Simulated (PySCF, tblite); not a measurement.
**C5H17N3Si: geometry, infrared bands and NMR shifts**

Aim: predict the infrared bands and NMR shifts of C5H17N3Si (`CN[SiH](N(C)C)N(C)C`).

The runs use tblite 0.8.0 and PySCF 2.14.0, with density-fitted response routines of our own; the level of theory stands in each step. All values are computed, except where a source is named. Atoms are numbered from 0 throughout.

## (1) The starting structure

26 atoms, charge 0, multiplicity 1; geometry from: force field or distance geometry start.

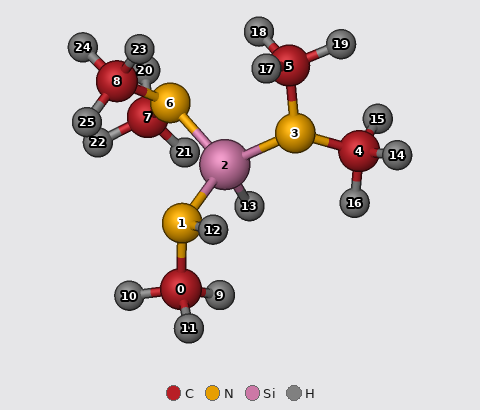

As it starts; carbon red, nitrogen amber, silicon pink, hydrogen grey, atoms numbered.

## (2) Geometry optimisation with GFN2-xTB

What the job is given:

```
{"job": {"kind": "relax", "xc": "GFN2-xTB", "basis": "xTB"}, "charge": 0, "multiplicity": 1}
C     -2.236700    -1.827100     0.009000
N     -1.116000    -1.350900     0.793500
Si    -0.163800    -0.183800    -0.180200
N      1.460200    -0.812100    -0.357100
C      1.853300    -1.182300    -1.663600
C      2.457800    -0.169500     0.437400
N     -0.276100     1.478800     0.418900
C     -1.224900     2.306500    -0.282000
C     -0.362500     1.599000     1.845500
H     -2.088300    -1.698400    -1.068500
H     -3.127900    -1.286800     0.381200
H     -2.385400    -2.918200     0.223400
H     -0.507600    -2.206900     0.931600
H     -0.806200    -0.193000    -1.522900
H      2.569400    -2.029400    -1.634100
H      2.240700    -0.366400    -2.281200
H      0.947800    -1.567300    -2.191700
H      2.486100    -0.698000     1.420900
H      2.303700     0.910100     0.594400
H      3.458600    -0.348100    -0.034300
H     -0.846600     3.348100    -0.406200
H     -1.387100     1.857700    -1.286600
H     -2.216400     2.349000     0.215300
H      0.633700     1.360600     2.268600
H     -0.555700     2.683800     2.077400
H     -1.131000     0.967200     2.334200
```

Command:

```
$ OMP_NUM_THREADS=1 python probes_run.py task.json out
```

The driver reads the jobs from task.json and runs them one after another.

The log of the run:

```text
step      E/eV     max force
  0    -813.11028    2.383
  1    -813.38724    1.103
  2    -813.46017    0.692
  3    -813.52180    0.432
  4    -813.55423    0.429
  5    -813.58166    0.411
  6    -813.61028    0.389
  7    -813.64150    0.358
  8    -813.66908    0.447
  9    -813.69451    0.435
 10    -813.71898    0.369
 11    -813.74293    0.321
 12    -813.76553    0.314
 13    -813.78402    0.236
 14    -813.79785    0.236
 15    -813.80970    0.256
 16    -813.81971    0.261
 17    -813.82310    0.432
 18    -813.83083    0.162
 19    -813.83498    0.142
 20    -813.84564    0.159
 21    -813.85012    0.163
 22    -813.85805    0.175
 23    -813.86436    0.190
 24    -813.87321    0.212
 25    -813.88174    0.208
 26    -813.88951    0.199
 27    -813.89434    0.257
 28    -813.89908    0.166
 29    -813.90432    0.238
 30    -813.91295    0.229
 31    -813.92030    0.246
 32    -813.92924    0.181
 33    -813.93763    0.174
 34    -813.94727    0.212
 35    -813.95675    0.206
 36    -813.96465    0.190
 37    -813.97014    0.164
 38    -813.97448    0.126
 39    -813.97883    0.136
 40    -813.98317    0.165
 41    -813.98642    0.144
 42    -813.98964    0.125
 43    -813.99251    0.117
 44    -813.99559    0.120
 45    -814.00000    0.139
 46    -814.00467    0.133
 47    -814.00851    0.137
 48    -814.01184    0.125
 49    -814.01565    0.111
 50    -814.01960    0.132
 51    -814.02231    0.159
 52    -814.02537    0.120
 53    -814.02811    0.116
 54    -814.03339    0.125
 55    -814.03866    0.158
 56    -814.04755    0.197
 57    -814.05650    0.211
 58    -814.06863    0.219
 59    -814.08254    0.224
 60    -814.08274    0.429
 61    -814.10164    0.299
 62    -814.10880    0.151
 63    -814.11838    0.210
 64    -814.12267    0.233
 65    -814.12720    0.112
 66    -814.13085    0.138
 67    -814.13376    0.115
 68    -814.13704    0.149
 69    -814.14044    0.133
 70    -814.14309    0.100
 71    -814.14519    0.091
 72    -814.14717    0.089
 73    -814.14932    0.076
 74    -814.15084    0.087
 75    -814.15205    0.084
 76    -814.15349    0.103
 77    -814.15542    0.123
 78    -814.15737    0.106
 79    -814.15902    0.108
 80    -814.16041    0.086
 81    -814.16211    0.081
 82    -814.16434    0.089
 83    -814.16632    0.077
 84    -814.16759    0.088
 85    -814.16863    0.090
 86    -814.16999    0.078
 87    -814.17169    0.082
 88    -814.17355    0.095
 89    -814.17543    0.093
 90    -814.17734    0.075
 91    -814.17920    0.075
 92    -814.18062    0.062
 93    -814.18145    0.054
 94    -814.18199    0.048
 95    -814.18254    0.055
 96    -814.18319    0.055
 97    -814.18384    0.068
 98    -814.18449    0.050
 99    -814.18516    0.050
100    -814.18581    0.068
101    -814.18653    0.059
102    -814.18729    0.092
103    -814.18807    0.057
104    -814.18903    0.075
105    -814.19016    0.079
106    -814.19131    0.087
107    -814.19237    0.079
108    -814.19352    0.070
109    -814.19478    0.138
110    -814.19617    0.117
111    -814.19785    0.078
112    -814.19926    0.063
113    -814.20004    0.070
114    -814.20144    0.108
115    -814.20236    0.107
116    -814.20332    0.116
117    -814.20452    0.096
118    -814.20604    0.091
119    -814.20983    0.152
120    -814.21218    0.106
121    -814.21670    0.146
122    -814.22463    0.188
123    -814.22900    0.169
124    -814.22898    0.298
125    -814.23141    0.418
126    -814.23292    0.241
127    -814.23547    0.106
128    -814.23662    0.113
129    -814.23843    0.133
130    -814.24206    0.118
131    -814.24447    0.119
132    -814.24879    0.123
133    -814.25329    0.137
134    -814.24524    0.497
135    -814.25766    0.215
136    -814.25870    0.207
137    -814.26434    0.115
138    -814.26925    0.142
139    -814.27399    0.150
140    -814.28141    0.149
141    -814.28336    0.161
142    -814.28575    0.114
143    -814.28805    0.138
144    -814.28876    0.101
145    -814.29037    0.083
146    -814.29129    0.094
147    -814.29236    0.098
148    -814.29326    0.065
149    -814.29382    0.060
150    -814.29443    0.050
151    -814.29504    0.063
152    -814.29568    0.070
153    -814.29649    0.056
154    -814.29740    0.070
155    -814.29823    0.064
156    -814.29892    0.062
157    -814.29943    0.047
158    -814.29958    0.074
159    -814.30004    0.043
160    -814.30022    0.029
161    -814.30042    0.028
162    -814.30064    0.030
163    -814.30091    0.032
164    -814.30117    0.046
165    -814.30144    0.043
166    -814.30177    0.044
167    -814.30222    0.042
168    -814.30272    0.047
169    -814.30316    0.040
170    -814.30350    0.040
171    -814.30379    0.041
172    -814.30405    0.035
173    -814.30434    0.041
174    -814.30463    0.038
175    -814.30488    0.034
176    -814.30516    0.037
177    -814.30544    0.031
178    -814.30568    0.024
179    -814.30585    0.027
180    -814.30598    0.024
181    -814.30612    0.022
182    -814.30630    0.026
183    -814.30654    0.031
184    -814.30681    0.033
185    -814.30706    0.030
186    -814.30728    0.026
187    -814.30746    0.027
188    -814.30762    0.029
189    -814.30777    0.024
190    -814.30788    0.018
191    -814.30796    0.016
192    -814.30803    0.017
193    -814.30809    0.014
194    -814.30814    0.014
195    -814.30819    0.013
196    -814.30824    0.012
197    -814.30829    0.014
198    -814.30834    0.014
199    -814.30838    0.016
200    -814.30843    0.017
201    -814.30849    0.018
202    -814.30858    0.021
203    -814.30869    0.023
204    -814.30883    0.025
205    -814.30899    0.023
206    -814.30914    0.021
207    -814.30924    0.017
208    -814.30931    0.016
209    -814.30936    0.015
210    -814.30940    0.010
211    -814.30942    0.008
```

The steps of the relaxation: (not every step is listed)

| step | energy from step 0 (eV) | largest force (eV/Å) |
| --- | --- | --- |
| 0 | 0.0000 | 2.3826 |
| 1 | -0.2770 | 1.1026 |
| 2 | -0.3499 | 0.6922 |
| 3 | -0.4115 | 0.4317 |
| 4 | -0.4439 | 0.4293 |
| 5 | -0.4714 | 0.4109 |
| 6 | -0.5000 | 0.3893 |
| 7 | -0.5312 | 0.3580 |
| 8 | -0.5588 | 0.4470 |
| 27 | -0.7841 | 0.2566 |
| 46 | -0.8944 | 0.1333 |
| 65 | -1.0169 | 0.1125 |
| 84 | -1.0573 | 0.0880 |
| 103 | -1.0778 | 0.0572 |
| 122 | -1.1144 | 0.1880 |
| 141 | -1.1731 | 0.1614 |
| 160 | -1.1899 | 0.0289 |
| 179 | -1.1956 | 0.0268 |
| 198 | -1.1981 | 0.0139 |
| 206 | -1.1989 | 0.0209 |
| 207 | -1.1990 | 0.0171 |
| 208 | -1.1990 | 0.0162 |
| 209 | -1.1991 | 0.0149 |
| 210 | -1.1991 | 0.0103 |
| 211 | -1.1991 | 0.0081 |

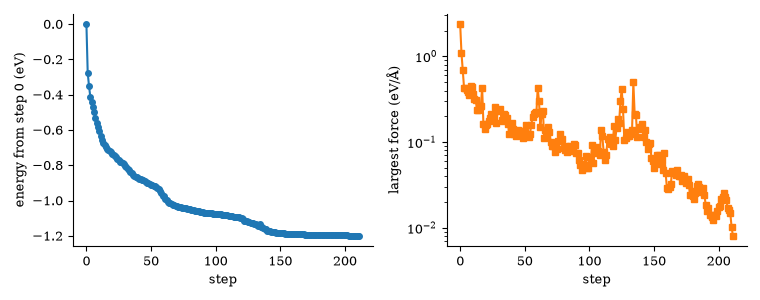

Energy and largest force along the relaxation.

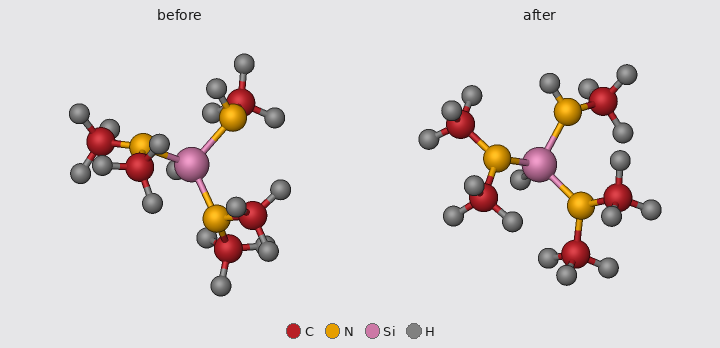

The geometry before (left) and after (right).

Close pairs (by a distance rule), those that changed most:

| bond | before (Å) | after (Å) | change (Å) |
| --- | --- | --- | --- |
| N1–Si2 | 1.794 | 1.720 | -0.074 |
| Si2–N6 | 1.771 | 1.718 | -0.053 |
| N1–H12 | 1.059 | 1.007 | -0.052 |
| C4–H16 | 1.117 | 1.086 | -0.031 |
| C8–H24 | 1.126 | 1.098 | -0.028 |
| N3–C4 | 1.414 | 1.440 | +0.026 |
| C7–H21 | 1.112 | 1.086 | -0.026 |
| C0–H11 | 1.122 | 1.096 | -0.025 |

The end geometry stands in the next job.

## (3) Infrared spectrum with GFN2-xTB

What the job is given:

```
{"job": {"kind": "ir", "xc": "GFN2-xTB", "basis": "xTB"}, "charge": 0, "multiplicity": 1}
C     -2.352379    -1.840330     0.253601
N     -0.928728    -1.618496     0.240720
Si    -0.227630    -0.235229    -0.502094
N      1.476026    -0.498698    -0.402406
C      2.112824    -1.618825    -1.044742
C      2.379730     0.608877    -0.233007
N     -0.783647     1.121148     0.393650
C     -0.820660     2.449614    -0.150524
C     -0.916716     1.102829     1.826600
H     -2.846055    -0.878422     0.360466
H     -2.629003    -2.475146     1.098479
H     -2.715941    -2.312589    -0.666689
H     -0.413724    -2.483419     0.207659
H     -0.695467     0.034098    -1.878228
H      2.951566    -1.974418    -0.437917
H      2.500900    -1.350188    -2.035998
H      1.400209    -2.429004    -1.167189
H      3.241578     0.300613     0.367271
H      1.867677     1.416349     0.278869
H      2.753512     0.986159    -1.194337
H      0.002987     3.070630     0.228368
H     -0.749273     2.406994    -1.233793
H     -1.760676     2.942726     0.121741
H     -0.885588     0.075847     2.176327
H     -0.111480     1.667416     2.314582
H     -1.871088     1.554074     2.121709
```

The log of the run:

```text
mode    cm-1     km/mol
  1      38.3      0.16
  2      52.5      0.16
  3      76.3      0.87
  4     104.4      1.05
  5     112.4      2.35
  6     146.2      3.30
  7     150.8      2.23
  8     162.2      2.65
  9     193.2      0.23
 10     203.8      3.98
 11     209.7      2.49
 12     258.9      4.82
 13     270.9      8.33
 14     284.9      3.07
 15     293.6     10.81
 16     353.7      8.67
 17     394.9     28.30
 18     401.7      2.40
 19     496.4     87.93
 20     640.3     43.01
 21     689.6    113.04
 22     715.7     61.76
 23     768.4    205.13
 24     835.2    154.52
 25    1035.5    156.95
 26    1042.0    117.42
 27    1052.8      0.69
 28    1058.4      1.41
 29    1064.4     21.11
 30    1091.5      0.50
 31    1096.6      0.46
 32    1113.9      3.57
 33    1127.4      1.52
 34    1129.1      5.25
 35    1163.9     91.44
 36    1210.1     39.81
 37    1219.8     49.23
 38    1302.8     62.08
 39    1319.3    112.59
 40    1364.3     91.95
 41    1412.0      1.78
 42    1414.4      2.09
 43    1418.0      3.13
 44    1424.7      0.84
 45    1425.5      0.89
 46    1477.4      0.50
 47    1482.2      1.78
 48    1486.4      4.19
 49    1490.6      0.80
 50    1494.3      2.94
 51    1503.3      5.77
 52    1505.0      0.75
 53    1506.4     10.66
 54    1512.6      1.33
 55    1516.6      2.60
 56    2123.7    338.93
 57    2859.6     79.42
 58    2872.4     95.77
 59    2873.3     62.06
 60    2876.6     92.79
 61    2894.3     93.97
 62    2915.9     24.59
 63    2922.2    165.82
 64    2933.3     13.76
 65    2938.2    126.76
 66    2962.1     63.85
 67    3035.5     38.87
 68    3041.6     38.47
 69    3042.9     31.34
 70    3052.2     19.50
 71    3064.5     26.91
 72    3467.5      5.44
```

The strongest bands and the atoms that carry them (share of the mass-weighted mode):

| cm⁻¹ | km/mol | atoms |
| --- | --- | --- |
| 690 | 113.0 | H13 72 % |
| 768 | 205.1 | H13 36 %, Si2 35 % |
| 835 | 154.5 | Si2 41 %, N1 26 % |
| 1036 | 156.9 | H16 22 %, C4 16 %, N3 16 %, H18 15 % |
| 1042 | 117.4 | H23 19 %, H21 18 %, C8 15 %, C7 15 % |
| 2124 | 338.9 | H13 97 % |
| 2922 | 165.8 | H22 53 %, H25 26 % |
| 2938 | 126.8 | H17 56 %, H14 29 % |

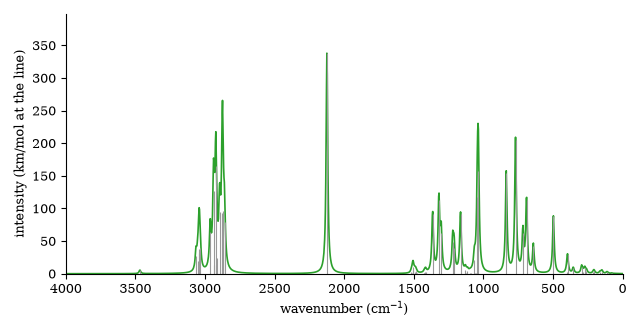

The infrared spectrum from these modes, unscaled. Lines are broadened to a width of 14 cm⁻¹ (Lorentzian).

## (4) Shielding tensors: PBE0/pcSseg-1

The job, as its differences from that of step 3:

```diff
@@ -1,2 +1,2 @@
-{"job": {"kind": "ir", "xc": "GFN2-xTB", "basis": "xTB"}, "charge": 0, "multiplicity": 1}
+{"job": {"kind": "nmr", "xc": "PBE0", "basis": "pcSseg-1"}, "charge": 0, "multiplicity": 1}
 C     -2.352379    -1.840330     0.253601
```

With the program's defaults for keys left out, this is: GIAO PBE0/pcSseg-1 NMR shielding, non-relativistic, gas phase.

The log of the run:

```text
coarse grid: 20784 points
cycle   1  E = -653.8201575632  dE =  9.038e-01  |g| = 5.587e-01  |ddm| = 4.355e+00
cycle   2  E = -653.7778993714  dE =  4.226e-02  |g| = 7.184e-01  |ddm| = 1.344e+00
cycle   3  E = -653.8947078750  dE = -1.168e-01  |g| = 7.295e-02  |ddm| = 8.270e-01
cycle   4  E = -653.8956163950  dE = -9.085e-04  |g| = 2.845e-02  |ddm| = 6.808e-02
cycle   5  E = -653.8957866679  dE = -1.703e-04  |g| = 5.821e-03  |ddm| = 2.074e-02
cycle   6  E = -653.8957931639  dE = -6.496e-06  |g| = 1.599e-03  |ddm| = 5.522e-03
final grid: 192272 points
cycle   7  E = -653.9431548615  dE = -4.840e-05  |g| = 1.175e-02  |ddm| = 3.150e-02
cycle   8  E = -653.9431395867  dE =  1.527e-05  |g| = 1.440e-02  |ddm| = 2.329e-02
cycle   9  E = -653.9431879565  dE = -4.837e-05  |g| = 1.292e-03  |ddm| = 1.327e-02
cycle  10  E = -653.9431882881  dE = -3.317e-07  |g| = 2.448e-04  |ddm| = 1.100e-03
cycle  11  E = -653.9431882999  dE = -1.177e-08  |g| = 4.750e-05  |ddm| = 2.155e-04
cycle  12  E = -653.9431883003  dE = -4.281e-10  |g| = 1.760e-05  |ddm| = 7.070e-05
converged SCF energy = -653.9431883003

GIAO shielding tensors (ppm)
atom      isotropic    diamagn.    paramagn.     s11        s22        s33       span
  0 C      157.738     242.296     -84.558    134.091    151.180    187.943     53.852
  1 N      241.132     327.431     -86.299    212.228    242.686    268.484     56.256
  2 Si     378.197     887.112    -508.914    345.920    381.538    407.134     61.215
  3 N      237.045     332.933     -95.887    211.329    227.152    272.655     61.325
  4 C      148.234     244.539     -96.305    124.184    134.343    186.176     61.991
  5 C      147.915     247.002     -99.087    124.600    134.041    185.104     60.505
  6 N      238.596     332.176     -93.581    218.799    227.445    269.542     50.744
  7 C      147.251     244.902     -97.651    121.060    136.643    184.049     62.989
  8 C      149.916     246.471     -96.555    123.751    139.814    186.183     62.432
  9 H       29.179      30.506      -1.327     24.054     29.330     34.153     10.099
 10 H       29.010      28.058       0.952     24.040     26.455     36.536     12.496
 11 H       28.956      28.104       0.852     23.087     26.694     37.088     14.001
 12 H       31.756      36.662      -4.906     21.679     32.384     41.204     19.525
 13 H       26.858      34.436      -7.579     23.951     25.178     31.444      7.493
 14 H       29.320      29.702      -0.381     24.919     26.538     36.505     11.586
 15 H       29.384      29.372       0.012     24.742     26.770     36.642     11.900
 16 H       29.286      31.960      -2.674     23.459     29.461     34.938     11.478
 17 H       29.420      30.858      -1.438     25.037     26.719     36.505     11.468
 18 H       29.100      33.628      -4.528     23.565     30.396     33.340      9.774
 19 H       29.482      30.791      -1.308     25.124     26.869     36.454     11.330
 20 H       29.208      30.271      -1.062     23.890     27.873     35.861     11.971
 21 H       28.759      31.379      -2.620     24.421     27.172     34.682     10.261
 22 H       29.153      29.295      -0.142     24.098     26.623     36.738     12.641
 23 H       28.028      32.673      -4.646     22.662     28.847     32.574      9.912
 24 H       29.406      31.310      -1.904     24.263     27.570     36.385     12.122
 25 H       29.411      30.196      -0.785     24.836     26.633     36.763     11.927
```

It took 1.8 min on 1 thread of Arm Neoverse N1, shared host; peak memory 1.1 GiB.

Shifts follow as δ = σ(reference) − σ, with reference shieldings (ppm) from runs at the same level and on the same kind of geometry: 1H TMS 31.72, 13C TMS 186.9, 29Si TMS 349.2, 15N NH3 267.7. The references are single molecules in the gas phase, so shifts against H2O, NH3, PH3, H3PO4 or CFCl3 are not on the usual liquid scales and can be off by tens of ppm. Atoms listed in one row are averaged.

| atoms | environment | σ (ppm) | δ (ppm) | δ scaled to CDCl3 |
| --- | --- | --- | --- | --- |
| C4, C5, C7, C8 | methyl carbon bonded to N | 148.3 | 38.6 | 35.8 |
| C0 | methyl carbon bonded to N | 157.7 | 29.2 | 26.6 |
| H13 | hydrogen on a silicon bonded to 3 N | 26.86 | 4.86 | – |
| H9, H10, H11 | hydrogen on a methyl carbon bonded to N | 29.05 | 2.67 | 2.62 |
| H14, H15, H16, H17, H18 and 7 more | hydrogen on a methyl carbon bonded to N | 29.16 | 2.55 | 2.51 |
| H12 | hydrogen on a nitrogen bonded to C, Si | 31.76 | -0.04 | – |
| N3, N6 | nitrogen bonded to 2 C, Si | 237.8 | 29.9 | – |
| N1 | nitrogen bonded to C, Si, H | 241.1 | 26.6 | – |
| Si2 | silicon bonded to 3 N, H | 378.2 | -29.0 | – |

The scaled column applies a straight-line fit of computed shieldings to shifts measured in CDCl3 (root-mean-square error 0.16 ppm for H, 1.9 ppm for C).

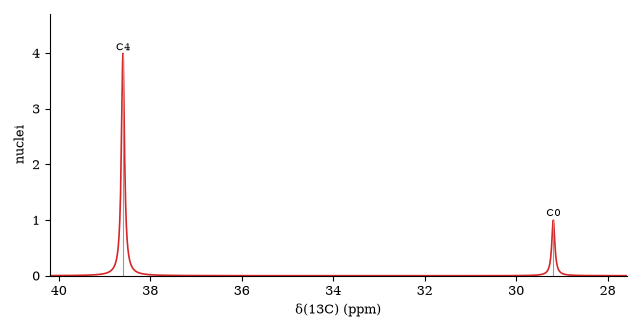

13C lines at the computed shifts, without couplings. Lines are broadened to a width of 0.08 ppm (Lorentzian).

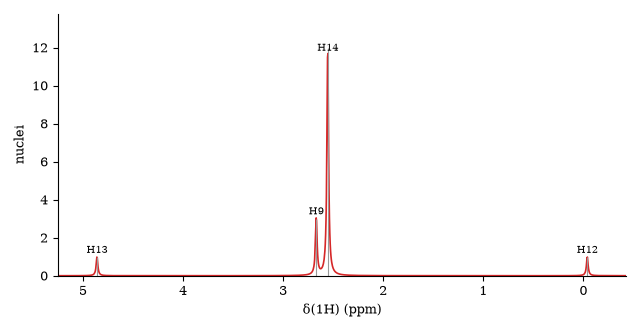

1H lines at the computed shifts, without couplings. Lines are broadened to a width of 0.02 ppm (Lorentzian).

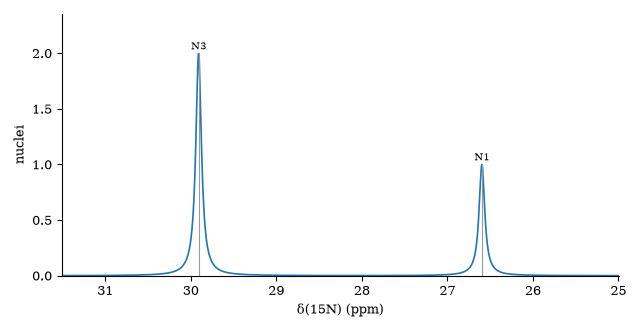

15N lines at the computed shifts, without couplings. Lines are broadened to a width of 0.08 ppm (Lorentzian).

The run also stored atomic charges by several schemes (e):

| atoms | Mulliken | IAO | Hirshfeld | ESP fit |
| --- | --- | --- | --- | --- |
| C0 | -0.10 | -0.30 | -0.07 | 0.03 |
| N1 | -0.70 | -0.68 | -0.24 | -0.71 |
| Si2 | 1.11 | 1.20 | 0.42 | 0.73 |
| N3, N6 | -0.80 | -0.52 | -0.17 | -0.18 |
| C4, C5, C7, C8 | -0.07 | -0.29 | -0.07 | -0.34 |

ESP fit charges:

C0 0.03; N1 -0.71; Si2 0.73; N3 -0.27; C4 -0.41; C5 -0.28; N6 -0.09; C7 -0.41; C8 -0.25; H9 0.02; H10 0.05; H11 0.02; H12 0.34; H13 -0.17; H14 0.15; H15 0.14; H16 0.13; H17 0.12; H18 0.10; H19 0.11; H20 0.13; H21 0.13; H22 0.12; H23 0.08; H24 0.08; H25 0.10

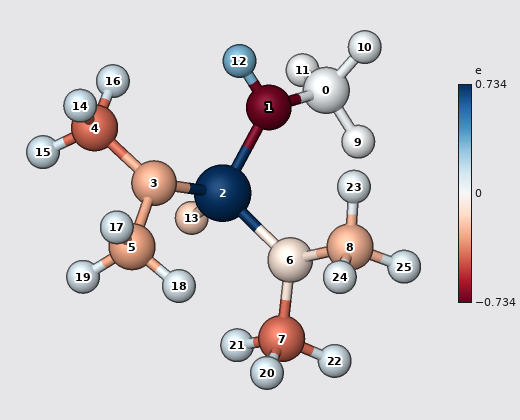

ESP fit charges, as colours on the atoms.

Mayer bond orders: C0–N1 0.97, N1–Si2 0.98, Si2–N3 0.92, N3–C4 0.97, N3–C5 0.98, Si2–N6 0.95, N6–C7 0.98, N6–C8 0.96.

## (5) What came out

```
                                                               quantity                        value
                              strongest single infrared mode (GFN2-xTB)        2124 cm⁻¹, 339 km/mol
                                           zero-point energy (GFN2-xTB)               140.4 kcal/mol
13C shifts against TMS (PBE0/pcSseg-1, means over atoms taken as alike)               38.6, 29.2 ppm
 1H shifts against TMS (PBE0/pcSseg-1, means over atoms taken as alike)  4.86, 2.67, 2.55, -0.04 ppm
15N shifts against NH3 (PBE0/pcSseg-1, means over atoms taken as alike)               29.9, 26.6 ppm
                                29Si shifts against TMS (PBE0/pcSseg-1)                    -29.0 ppm
```

What this shows: Relaxing lowered the energy by 1.199 eV in 211 steps; the close pair that moved most is N1–Si2, from 1.794 to 1.720 Å. All 72 modes are real, so the xTB geometry is a minimum. The strongest single mode, at 2124 cm⁻¹, moves mainly H13. GFN2-xTB is a fitted tight-binding method: band positions and strengths are rough. Its intensities can rank the bands wrongly.
